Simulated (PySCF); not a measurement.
**[Si2PNH7]− (SMILES N[SiH2][P-][SiH3]): HF/6-31+G(d) (spherical functions)**

Aim: the vertical singlet–triplet gap of [Si2PNH7]− at HF/6-31+G* (spherical functions), from 2 runs. The job is set up through a Python script.

The calculation is run with PySCF 2.14.0.

### Step 1. The structure to begin with

[Si2PNH7]−: 11 atoms, total charge -1, spin state singlet. As SMILES, `N[SiH2][P-][SiH3]`. The shape is that of a GFN2-xTB optimisation. This is one conformer, not always the lowest.

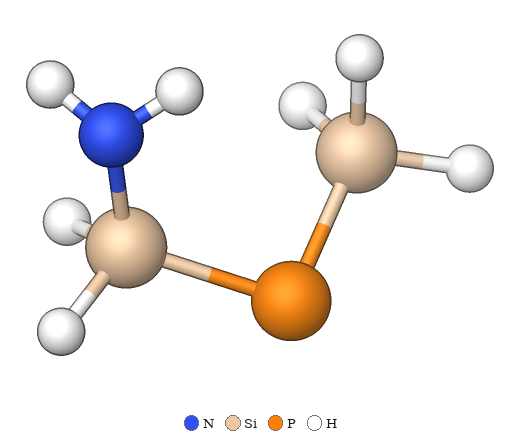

Viewed from a chosen angle; nitrogen blue, silicon light orange, phosphorus orange, hydrogen white.

### Step 2. The energy at HF/6-31+G(d) (spherical functions)

Contents of input.xyz:

```xyz
11
H7NPSi2
N     -0.593480     1.797300    -0.060830
Si    -0.277860     0.692160     1.265340
P      1.445120    -0.589160     0.983000
Si     0.818070    -1.532980    -0.851510
H     -0.173630     1.502720    -0.929070
H     -1.566390     2.005060    -0.231820
H     -0.085940     1.579030     2.423040
H     -1.557930    -0.016060     1.535960
H      0.716210    -0.666550    -2.055520
H     -0.505120    -2.196010    -0.847260
H      1.780950    -2.575500    -1.231320
```

Contents of calc.py:

```python
from pyscf import gto

molecule = gto.M(
    atom='input.xyz',
    charge=-1,
    spin=0,
    verbose=3,
    max_memory=1860,
    basis='6-31+g*',
)

myscf = molecule.RHF()
myscf.conv_tol = 1e-10
myscf.kernel()
if not myscf.converged:
    myscf = myscf.newton().run(myscf.mo_coeff, myscf.mo_occ)

e_tot = myscf.e_tot
print('E = %.10f Eh' % e_tot)
```

On the command line:

```sh
OMP_NUM_THREADS=1 python calc.py
```

Standard output:

```text
converged SCF energy = -977.1232733073
E = -977.1232733073 Eh
```

It took 6 s on 1 thread of Intel Xeon Platinum 8259CL at 2.50GHz (Skylake/Cascade Lake), shared host; peak memory 0.2 GiB.

### Step 3. The triplet

Contents of run.py:

```python
from pyscf import gto

mol = gto.M(
    atom='''
N       -0.593480       1.797300      -0.060830
Si      -0.277860       0.692160       1.265340
P        1.445120      -0.589160       0.983000
Si       0.818070      -1.532980      -0.851510
H       -0.173630       1.502720      -0.929070
H       -1.566390       2.005060      -0.231820
H       -0.085940       1.579030       2.423040
H       -1.557930      -0.016060       1.535960
H        0.716210      -0.666550      -2.055520
H       -0.505120      -2.196010      -0.847260
H        1.780950      -2.575500      -1.231320
''',
    verbose=4,
    max_memory=1860,
    spin=2,
    charge=-1,
    basis='6-31+g*',
)

mf = mol.UHF()
mf.conv_tol = 1e-10
mf.kernel()
if not mf.converged:
    mf = mf.newton().run(mf.mo_coeff, mf.mo_occ)

e_tot = mf.e_tot
print('E = %.10f Eh' % e_tot)
```

On the command line:

```sh
OMP_NUM_THREADS=1 python run.py
```

Standard output:

```text
PySCF version 2.14.0

[... 46 lines left out ...]
WARN: HOMO 0.0384720701134449 >= LUMO -0.203498947810869
[... 118 lines left out ...]
converged SCF energy = -977.01498784584  <S^2> = 2.0115431  2S+1 = 3.0076855
E = -977.0149878458 Eh
```

Wall time 8.1 s (1 thread of Intel Xeon Platinum 8259CL at 2.50GHz (Skylake/Cascade Lake), shared host); peak memory 0.21 GiB.

### Step 4. Results

At HF/6-31+G* (spherical functions):

| quantity | value |
| --- | --- |
| singlet: total energy | -977.12327 Eh |
| singlet: HOMO energy | -2.70 eV |
| singlet: LUMO energy | 4.75 eV |
| singlet: HOMO–LUMO gap (to an unbound level, set by the basis) | 7.45 eV |
| triplet: total energy | -977.01499 Eh |
| triplet: HOMO energy (highest over α and β) | 1.46 eV |
| triplet: LUMO energy (lowest over α and β) | 2.90 eV |
| triplet: ⟨S²⟩ | 2.012 |
| vertical energy of the triplet above the singlet | 2.947 eV |

**Reading.** At this shape the triplet lies 2.95 eV (284 kJ/mol) above the singlet. Its highest level lies above zero, so the electron may be held by the basis, which then sets this gap. Mulliken charges (singlet) run from -1.20 on N1 to +0.75 on Si2; in a basis this large or diffuse they mean little. Mulliken charges (triplet) run from -0.89 on N1 to +0.41 on H5; in a basis this large or diffuse they mean little. The HOMO (triplet) lies at positive energy, 1.46 eV: the electron is unbound at this level or held by a compact basis; values depend on the basis.
